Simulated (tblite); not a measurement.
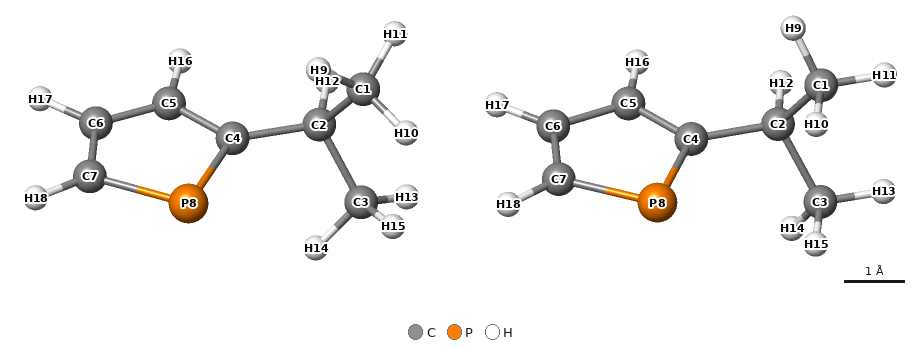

Two geometries of C7H10P (charge −1), drawn at one scale. One is the start of a relaxation, the other its converged end. Style: ball-and-stick. Shown face on.

Computed with GFN2-xTB geometry optimisation, gas phase in tblite. 

**Which one is relaxed?**

The right one is the relaxed one. Over 95 geometry steps the energy falls by 19.3 kcal/mol. H10 moves most after the best rigid fit: 0.94 Å. By element the largest moves are H 0.94 Å, C 0.17 Å, P 0.15 Å. Near-neighbour distances that change, for instance: C4–P8 1.858 → 1.761 Å, C5–C6 1.329 → 1.398 Å, C3–H14 1.129 → 1.089 Å, C7–P8 1.778 → 1.744 Å. Among the angles between lasting bonds that change: C5–C4–P8 105.6° → 111.7°, C5–C6–C7 117.5° → 112.4°, C6–C7–P8 108.0° → 113.0°. Groups turn about C1–C2 by about 55°, C2–C3 by about 40°. Cost: 0.65 s on 1 thread of Arm Neoverse V1, on a shared host.
